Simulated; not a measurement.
# AgC$_{18}$: geometry relaxation (part 2 of 2)

AgC$_{18}$ (slab, 19 atoms in the cell); DFT PBEsol, scalar-relativistic, plane waves, PAW, spin-polarised; cutoff 420 eV, 2×2×1 k-mesh, Fermi–Dirac smearing of 0.02 eV, collinear spins. It belongs to a series of runs on one base structure; here: end point A relaxed.

Geometry of the input (Å; fractional positions):
```
7.3980  0.0000  0.0000
-3.6990  6.4069  0.0000
0.0000  0.0000  12.0000
C  0.0000  0.0000  0.0833
C  0.2222  0.1111  0.0833
C  0.0000  0.3333  0.0833
C  0.2222  0.4444  0.0833
C  -0.0000  0.6667  0.0833
C  0.2222  0.7778  0.0833
C  0.3333  0.0000  0.0833
C  0.5556  0.1111  0.0833
C  0.3333  0.3333  0.0833
C  0.5556  0.4444  0.0833
C  0.3333  0.6667  0.0833
C  0.5556  0.7778  0.0833
C  0.6667  0.0000  0.0833
C  0.8889  0.1111  0.0833
C  0.6667  0.3333  0.0833
C  0.8889  0.4444  0.0833
C  0.6667  0.6667  0.0833
C  0.8889  0.7778  0.0833
Ag 0.1403  0.2982  0.2550
```

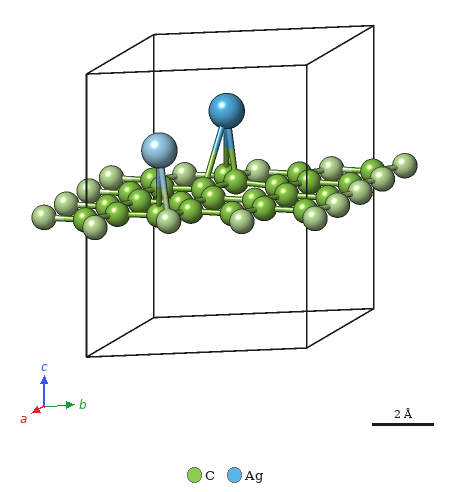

Figure 1. The geometry at step 5 of the log (ball-and-stick view of the cell of the calculation, with the vacuum cut short, seen slightly off an axis; neighbours outside the cell are drawn fainter).

```
Magnetization: 0.7208 μB (45.8604 up, 45.1396 down)
Absolute magnetization: 1.5629 μB (∫|ρ↑−ρ↓|, with the PAW one-centre terms)
Spin contamination: 0.2205 ħ² per cell (⟨S²⟩ above its minimum at these occupations)
Per-site moments (μB) at R_I (Å): [(0.02689083527496172, 0.5868499456935671), (-0.025286795281051433, 0.5862254790972089), (0.030895583583057946, 0.5859761599460906), (-0.014655032861606958, 0.5927711103655952), (0.026831558258968106, 0.5869133013966269), (-0.025349089825444798, 0.58650481148232), (0.025547048843093535, 0.5862254790972089), (-0.017518274729466828, 0.5866085681332541), (0.030824423488616824, 0.5858441530633772), (-0.025280575375912318, 0.5858441530633772), (0.031014014762849287, 0.5860637265560433), (-0.025325200921841765, 0.5860637265560433), (0.02541242367506507, 0.5860196188690151), (-0.025321336666878212, 0.5860196188690151), (0.025524438724505563, 0.5862868358245062), (-0.025317516024417095, 0.5859761599460906), (0.026920895722167958, 0.5870030255213333), (-0.01754054445459554, 0.5868499456935671), (0.06987583709443727, 0.9680746380000124)]
Free energy (F): -11959.283599 eV
Harris-Foulkes:  -11959.283599 eV  (|F-HF|=2.46e-9)
Internal energy: -11959.266193 eV  (E = F + TS)
E sigma→0 (E₀):  -11959.274896 eV
Entropy (-TS):   -0.017406 eV (-0.916 meV/atom)
Fermi energy:    -0.378499 eV
[...]
--- Per-component energies (eV) ---
  E_band       = -1247.868687
  E_kinetic    = 2162.395920
  E_local      = -22890.316573  (includes V_loc(G=0)·N_el)
  E_nonlocal   = 577.899892
  E_hartree    = 10368.826696
  E_xc         = -1036.689922
  E_vxc        = -1293.976294  (∫ρ·V_xc dr)
  E_paw        = -5556.253683  (= ΣΔE_a)
  E_vpaw       = -541.520923  (= ΣTr[D̂ρ^β])
  E_aug_tail   = 0.000444  (compensation charges beyond the density's cutoff)
  E_ewald      = 4414.168484
  E_core_change = 0.702548  (= ΣΔE_core)
  E_smearing   = -0.017406  (= −TS)
  E_closure    = 0.000000  (closes the sum)
  Σ components = -11959.283599   (vs F -11959.283599, Δ=0.00e0)
--- Forces (eV/Å), atoms counted from 1 ---
  atom   1  C     -0.01133493     0.00073764     0.00273971
  atom   2  C      0.00798181     0.01042990    -0.00064572
  atom   3  C     -0.00837479    -0.00672849     0.00331658
  atom   4  C      0.01432017     0.00644482     0.00264916
  atom   5  C     -0.00839304    -0.01784199    -0.00131640
  atom   6  C      0.01458731     0.00784113     0.00262822
  atom   7  C      0.00023147    -0.00376577     0.00015746
  atom   8  C      0.00227895    -0.01092733     0.00009898
  atom   9  C     -0.00462908    -0.00408852    -0.00357518
  atom  10  C      0.00878958     0.00549552    -0.00166282
  atom  11  C     -0.00781175    -0.00136465    -0.00073353
  atom  12  C      0.00110972     0.01341537     0.00289041
  atom  13  C     -0.00745401    -0.00900900     0.00115194
  atom  14  C      0.00789850     0.00141570    -0.00405889
  atom  15  C     -0.01062073     0.00967313     0.00409452
  atom  16  C      0.00137977     0.01243194    -0.00382748
  atom  17  C     -0.00101163    -0.01371895    -0.00209813
  atom  18  C      0.00308369    -0.00087074     0.00113636
  atom  19  Ag    -0.00203015     0.00043041    -0.00295310
  max |Σ_I F_I| component: 7.92e-6 eV/Å
--- Relaxed structure (9 steps of the walk, 9 accepted, 0 SCFs on fresh bases) ---
  F+E_penalty+E_count = -11959.28359903 eV   max|allowed force component| = 1.784e-2 eV/Å
  atoms:
    - { symbol: C, position: [-0.004400553744430361, -0.007791554834333236, 0.08079514930435544] }
    - { symbol: C, position: [0.2177792834765352, 0.10293079367592109, 0.08081930645889927] }
    - { symbol: C, position: [-0.00618929871757759, 0.3248157886278395, 0.08379986854587171] }
    - { symbol: C, position: [0.2178055256141273, 0.43680106122170037, 0.08998541741446206] }
    - { symbol: C, position: [-0.004344289828746684, 0.6591776185515651, 0.08082538710691128] }
    - { symbol: C, position: [0.21773318162782984, 0.7705000150046165, 0.08076142702710741] }
    - { symbol: C, position: [0.32913510182932915, -0.0075241092213208785, 0.079937117770668] }
    - { symbol: C, position: [0.5511991321928189, 0.10349520035070343, 0.08033082940856473] }
    - { symbol: C, position: [0.3299303511334003, 0.3248357952864051, 0.0838896072280447] }
    - { symbol: C, position: [0.5515255783729598, 0.4367665945214566, 0.08082953979145485] }
    - { symbol: C, position: [0.329875783269463, 0.6607952417362427, 0.08376551318349831] }
    - { symbol: C, position: [0.5515558895399706, 0.7704484771893516, 0.0807499858918001] }
    - { symbol: C, position: [0.6622819111686423, -0.007476052874798585, 0.07991980467239838] }
    - { symbol: C, position: [0.8840147984362622, 0.10300405760302639, 0.08080905962419774] }
    - { symbol: C, position: [0.6622323139132915, 0.3254563496384967, 0.07992831583052992] }
    - { symbol: C, position: [0.8840663935358155, 0.4367207682837195, 0.08081805544685339] }
    - { symbol: C, position: [0.6624133328868689, 0.6591317025625034, 0.08082055721871378] }
    - { symbol: C, position: [0.8845248257821445, 0.7701548216925209, 0.08066170786971433] }
    - { symbol: Ag, position: [0.21911723951129475, 0.4360054309843831, 0.2855527502059544] }
```

### Trajectory as extended XYZ (Å, eV, eV/Å), 9 frames, from step=1 to step=9
```
19
Lattice="7.3980 0.0000 0.0000 -3.6990 6.4069 0.0000 0.0000 0.0000 12.0000" Properties=species:S:1:pos:R:3:forces:R:3 step=1 energy=-11959.01511
C     0.0000    0.0000    1.0000    0.0307  -0.3673  -0.1723
C     1.2330    0.7119    1.0000    0.2761  -0.3864  -0.2059
C    -1.2330    2.1356    1.0000   -0.8923  -0.0687  -0.1178
C     0.0000    2.8475    1.0000    0.1090   0.8491  -0.0659
C    -2.4660    4.2712    1.0000    0.0408   0.0054  -0.0159
C    -1.2330    4.9831    1.0000   -0.0644  -0.0048  -0.0458
C     2.4660    0.0000    1.0000    0.0140  -0.0295   0.0119
C     3.6990    0.7119    1.0000    0.0177   0.0925   0.0369
C     1.2330    2.1356    1.0000    0.8197  -0.0888  -0.1292
C     2.4660    2.8475    1.0000    0.1228   0.1486  -0.0690
C     0.0000    4.2712    1.0000   -0.0016   0.3503  -0.1173
C     1.2330    4.9831    1.0000    0.0809  -0.0365  -0.0501
C     4.9320    0.0000    1.0000   -0.0603  -0.0111  -0.0031
C     6.1650    0.7119    1.0000   -0.2741  -0.4537  -0.1906
C     3.6990    2.1356    1.0000    0.0046  -0.1453  -0.0327
C     4.9320    2.8475    1.0000   -0.1712   0.1471  -0.0951
C     2.4660    4.2712    1.0000   -0.0641  -0.0190  -0.0034
C     3.6990    4.9831    1.0000    0.0122   0.0092   0.0519
Ag   -0.0656    1.9108    3.0600   -0.0003   0.0088   1.2130
19
Lattice="7.3980 0.0000 0.0000 -3.6990 6.4069 0.0000 0.0000 0.0000 12.0000" Properties=species:S:1:pos:R:3:forces:R:3 step=2 energy=-11959.15353
C     0.0007   -0.0074    0.9738    0.0141  -0.0837  -0.0327
C     1.2366    0.7048    0.9825    0.0533  -0.1005  -0.0517
C    -1.2402    2.1332    1.0293   -0.3811  -0.1097  -0.1493
C     0.0011    2.8526    1.0463    0.0733   0.3177  -0.0664
C    -2.4661    4.2693    0.9837    0.0481   0.0342  -0.0084
C    -1.2338    4.9818    0.9810   -0.0539  -0.0384  -0.0060
C     2.4680   -0.0038    0.9805   -0.0676   0.0412  -0.0020
C     3.6994    0.7093    0.9892    0.0123   0.1013  -0.0155
C     1.2406    2.1328    1.0203    0.3264  -0.0910  -0.1657
C     2.4703    2.8467    0.9893   -0.0841   0.0088   0.0222
C     0.0005    4.2761    0.9951    0.0125  -0.0066   0.0133
C     1.2347    4.9815    0.9812    0.0572  -0.0844  -0.0035
C     4.9305   -0.0039    0.9828    0.0469   0.0738   0.0014
C     6.1623    0.7044    0.9908   -0.0603  -0.1226  -0.0859
C     3.6991    2.1318    0.9834    0.0227  -0.1376  -0.0107
C     4.9276    2.8470    0.9906    0.0571  -0.0234   0.0275
C     2.4666    4.2688    0.9853   -0.0718   0.0157  -0.0066
C     3.6994    4.9787    0.9797    0.0098   0.0937  -0.0145
Ag   -0.0718    1.9551    3.1952   -0.0150   0.1113   0.5548
19
Lattice="7.3980 0.0000 0.0000 -3.6990 6.4069 0.0000 0.0000 0.0000 12.0000" Properties=species:S:1:pos:R:3:forces:R:3 step=3 energy=-11959.22095
C     0.0020   -0.0161    0.9570    0.0086   0.0465   0.0251
C     1.2384    0.6952    0.9680   -0.0227   0.0308   0.0056
C    -1.2439    2.1240    1.0327   -0.0152  -0.0474  -0.0899
C     0.0030    2.8491    1.0643    0.0228  -0.1397  -0.0115
C    -2.4648    4.2621    0.9757    0.0281   0.0661   0.0045
C    -1.2338    4.9743    0.9729   -0.0309  -0.0394   0.0034
C     2.4684   -0.0112    0.9668   -0.0561   0.0499  -0.0107
C     3.7005    0.7025    0.9761   -0.0020   0.0133   0.0035
C     1.2459    2.1239    1.0157    0.0157   0.0049  -0.0835
C     2.4720    2.8388    0.9833   -0.1273  -0.0814  -0.0133
C     0.0020    4.2707    0.9962    0.0212  -0.0594   0.0366
C     1.2370    4.9733    0.9725    0.0080  -0.0772   0.0041
C     4.9319   -0.0112    0.9695    0.0667   0.0817  -0.0176
C     6.1625    0.6945    0.9766    0.0004   0.0546  -0.0033
C     3.7003    2.1220    0.9729    0.0266  -0.0140   0.0122
C     4.9275    2.8388    0.9884    0.1014  -0.1149   0.0002
C     2.4671    4.2614    0.9763   -0.0279   0.0477   0.0028
C     3.7005    4.9722    0.9652    0.0015   0.0383   0.0012
Ag   -0.0911    2.0945    3.3300   -0.0190   0.1397   0.1307
19
Lattice="7.3980 0.0000 0.0000 -3.6990 6.4069 0.0000 0.0000 0.0000 12.0000" Properties=species:S:1:pos:R:3:forces:R:3 step=4 energy=-11959.25164
C     0.0028   -0.0254    0.9567    0.0089   0.0559   0.0402
C     1.2384    0.6854    0.9653   -0.0226   0.0115   0.0178
C    -1.2432    2.1117    1.0299   -0.0063  -0.0445  -0.0641
C     0.0041    2.8358    1.0773    0.0048  -0.1558  -0.0640
C    -2.4640    4.2516    0.9725    0.0110   0.0475   0.0061
C    -1.2330    4.9634    0.9704   -0.0150  -0.0296   0.0058
C     2.4686   -0.0215    0.9637   -0.0346   0.0375  -0.0213
C     3.7013    0.6916    0.9726   -0.0044  -0.0261   0.0010
C     1.2464    2.1123    1.0123    0.0279  -0.0081  -0.0456
C     2.4716    2.8274    0.9777   -0.0791  -0.0614  -0.0052
C     0.0030    4.2594    0.9978    0.0174   0.0399   0.0465
C     1.2375    4.9621    0.9701   -0.0142  -0.0496   0.0051
C     4.9329   -0.0211    0.9657    0.0503   0.0586  -0.0212
C     6.1636    0.6849    0.9732   -0.0034   0.0282   0.0073
C     3.7012    2.1109    0.9681    0.0204   0.0346   0.0012
C     4.9290    2.8268    0.9831    0.0511  -0.0779   0.0069
C     2.4677    4.2506    0.9733    0.0003   0.0347   0.0013
C     3.7013    4.9621    0.9639   -0.0017   0.0020  -0.0060
Ag   -0.1038    2.2908    3.3665   -0.0106   0.1026   0.0882
19
Lattice="7.3980 0.0000 0.0000 -3.6990 6.4069 0.0000 0.0000 0.0000 12.0000" Properties=species:S:1:pos:R:3:forces:R:3 step=5 energy=-11959.27258
C     0.0009   -0.0340    0.9634    0.0036   0.0276   0.0182
C     1.2354    0.6756    0.9674   -0.0027  -0.0068   0.0040
C    -1.2444    2.0993    1.0181    0.0048  -0.0057  -0.0309
C     0.0016    2.8203    1.0792   -0.0156  -0.0465  -0.0250
C    -2.4662    4.2413    0.9701    0.0196  -0.0131   0.0052
C    -1.2349    4.9531    0.9690   -0.0102  -0.0134   0.0087
C     2.4666   -0.0316    0.9615   -0.0075   0.0135  -0.0145
C     3.6995    0.6803    0.9681   -0.0091  -0.0153  -0.0013
C     1.2438    2.1004    1.0083    0.0330  -0.0075  -0.0112
C     2.4687    2.8160    0.9725   -0.0200  -0.0208  -0.0038
C     0.0012    4.2496    1.0000   -0.0021   0.0035   0.0223
C     1.2349    4.9514    0.9691   -0.0113   0.0214   0.0076
C     4.9313   -0.0307    0.9623    0.0366   0.0013  -0.0137
C     6.1625    0.6763    0.9713   -0.0278  -0.0263   0.0010
C     3.6997    2.1011    0.9624   -0.0024   0.0254   0.0041
C     4.9281    2.8149    0.9753    0.0094   0.0041   0.0032
C     2.4660    4.2401    0.9711    0.0094  -0.0031  -0.0015
C     3.6994    4.9515    0.9653   -0.0082  -0.0022   0.0017
Ag   -0.0686    2.4837    3.4056    0.0004   0.0640   0.0255
19
Lattice="7.3980 0.0000 0.0000 -3.6990 6.4069 0.0000 0.0000 0.0000 12.0000" Properties=species:S:1:pos:R:3:forces:R:3 step=6 energy=-11959.28179
C    -0.0023   -0.0420    0.9709   -0.0177  -0.0829  -0.0229
C     1.2315    0.6657    0.9703    0.0199   0.0197  -0.0034
C    -1.2467    2.0870    1.0044    0.0050   0.0386   0.0403
C    -0.0027    2.8053    1.0823   -0.0061   0.0281  -0.0260
C    -2.4687    4.2302    0.9697   -0.0295  -0.0124   0.0031
C    -1.2385    4.9428    0.9703    0.0382  -0.0059   0.0011
C     2.4631   -0.0417    0.9594    0.0364  -0.0102   0.0064
C     3.6961    0.6692    0.9635    0.0009   0.0218  -0.0067
C     1.2412    2.0881    1.0072   -0.0157   0.0111   0.0059
C     2.4653    2.8048    0.9686    0.0204   0.0183   0.0083
C    -0.0024    4.2397    1.0060   -0.0024  -0.0022  -0.0086
C     1.2316    4.9427    0.9695   -0.0049  -0.0305   0.0036
C     4.9291   -0.0410    0.9579   -0.0584  -0.0176   0.0116
C     6.1593    0.6660    0.9688    0.0259   0.0118  -0.0103
C     3.6966    2.0920    0.9579   -0.0021  -0.0301  -0.0011
C     4.9260    2.8043    0.9687   -0.0063   0.0111  -0.0088
C     2.4635    4.2297    0.9691   -0.0009   0.0027   0.0055
C     3.6964    4.9413    0.9676   -0.0039   0.0036   0.0086
Ag   -0.0131    2.6746    3.4277    0.0015   0.0252  -0.0063
19
Lattice="7.3980 0.0000 0.0000 -3.6990 6.4069 0.0000 0.0000 0.0000 12.0000" Properties=species:S:1:pos:R:3:forces:R:3 step=7 energy=-11959.28328
C    -0.0039   -0.0503    0.9676   -0.0112   0.0053   0.0183
C     1.2306    0.6589    0.9690   -0.0069   0.0297   0.0083
C    -1.2482    2.0810    1.0085    0.0297  -0.0157  -0.0212
C    -0.0044    2.7992    1.0844   -0.0012  -0.0525  -0.0333
C    -2.4706    4.2229    0.9695    0.0029   0.0007   0.0000
C    -1.2391    4.9359    0.9685   -0.0204   0.0139  -0.0052
C     2.4630   -0.0486    0.9591   -0.0225  -0.0110  -0.0082
C     3.6946    0.6625    0.9634    0.0085   0.0166   0.0048
C     1.2398    2.0815    1.0081   -0.0410  -0.0292  -0.0037
C     2.4643    2.7982    0.9697    0.0169  -0.0038   0.0012
C    -0.0038    4.2334    1.0032   -0.0178  -0.0033   0.0362
C     1.2297    4.9354    0.9683    0.0406   0.0239  -0.0063
C     4.9266   -0.0483    0.9587    0.0059  -0.0104  -0.0110
C     6.1580    0.6593    0.9685    0.0270   0.0273   0.0199
C     3.6951    2.0849    0.9582   -0.0120  -0.0031   0.0003
C     4.9243    2.7978    0.9689    0.0092  -0.0019   0.0174
C     2.4621    4.2226    0.9698   -0.0130   0.0010  -0.0004
C     3.6946    4.9337    0.9680    0.0089   0.0155  -0.0133
Ag    0.0127    2.7990    3.4288   -0.0036  -0.0028  -0.0038
19
Lattice="7.3980 0.0000 0.0000 -3.6990 6.4069 0.0000 0.0000 0.0000 12.0000" Properties=species:S:1:pos:R:3:forces:R:3 step=8 energy=-11959.28360
C    -0.0037   -0.0499    0.9695   -0.0113   0.0008   0.0027
C     1.2304    0.6595    0.9698    0.0079   0.0104  -0.0006
C    -1.2473    2.0810    1.0056   -0.0084  -0.0068   0.0033
C    -0.0044    2.7985    1.0798    0.0143   0.0065   0.0026
C    -2.4704    4.2233    0.9699   -0.0083  -0.0179  -0.0013
C    -1.2393    4.9365    0.9691    0.0146   0.0078   0.0026
C     2.4628   -0.0482    0.9592    0.0002  -0.0038   0.0002
C     3.6949    0.6631    0.9640    0.0023  -0.0109   0.0001
C     1.2393    2.0812    1.0067   -0.0046  -0.0041  -0.0036
C     2.4646    2.7983    0.9700    0.0088   0.0055  -0.0017
C    -0.0039    4.2336    1.0052   -0.0078  -0.0014  -0.0007
C     1.2305    4.9362    0.9690    0.0011   0.0134   0.0029
C     4.9272   -0.0479    0.9590   -0.0074  -0.0090   0.0012
C     6.1589    0.6599    0.9697    0.0079   0.0014  -0.0041
C     3.6953    2.0852    0.9591   -0.0106   0.0097   0.0041
C     4.9249    2.7980    0.9698    0.0013   0.0124  -0.0038
C     2.4624    4.2230    0.9698   -0.0011  -0.0138  -0.0021
C     3.6949    4.9343    0.9679    0.0031  -0.0008   0.0011
Ag    0.0082    2.7934    3.4266   -0.0020   0.0005  -0.0030
19
Lattice="7.3980 0.0000 0.0000 -3.6990 6.4069 0.0000 0.0000 0.0000 12.0000" Properties=species:S:1:pos:R:3:forces:R:3 step=9 energy=-11959.28360
C    -0.0037   -0.0499    0.9695   -0.0113   0.0007   0.0027
C     1.2304    0.6595    0.9698    0.0080   0.0104  -0.0006
C    -1.2473    2.0810    1.0056   -0.0084  -0.0067   0.0033
C    -0.0044    2.7985    1.0798    0.0143   0.0064   0.0026
C    -2.4704    4.2233    0.9699   -0.0084  -0.0178  -0.0013
C    -1.2393    4.9365    0.9691    0.0146   0.0078   0.0026
C     2.4628   -0.0482    0.9592    0.0002  -0.0038   0.0002
C     3.6949    0.6631    0.9640    0.0023  -0.0109   0.0001
C     1.2393    2.0812    1.0067   -0.0046  -0.0041  -0.0036
C     2.4646    2.7983    0.9700    0.0088   0.0055  -0.0017
C    -0.0039    4.2336    1.0052   -0.0078  -0.0014  -0.0007
C     1.2305    4.9362    0.9690    0.0011   0.0134   0.0029
C     4.9272   -0.0479    0.9590   -0.0075  -0.0090   0.0012
C     6.1589    0.6599    0.9697    0.0079   0.0014  -0.0041
C     3.6953    2.0852    0.9591   -0.0106   0.0097   0.0041
C     4.9249    2.7980    0.9698    0.0014   0.0124  -0.0038
C     2.4624    4.2230    0.9698   -0.0010  -0.0137  -0.0021
C     3.6949    4.9343    0.9679    0.0031  -0.0009   0.0011
Ag    0.0082    2.7934    3.4266   -0.0020   0.0004  -0.0030
```

### Results in brief

| quantity | value |
| --- | --- |
| outcome | converged |
| electrons treated | 91 |
| free energy | −11959.2836 eV |
| Fermi energy | −0.378 eV |
| net moment of the cell | 0.72 μB |
| integrated absolute moment | 1.56 μB |
| final volume | 568.78 Å³ |
| largest force (length of the vector) at the end | 0.020 eV/Å |
| wall time | 1.9 min (CPU time 3.7 min) |
| peak memory | 0.96 GiB |

The k-point mesh may be coarse for a cell of this size, so the results may not be converged.

Hardware: 2 threads of Arm Neoverse V2. The host was shared with other jobs. The program was a development build.
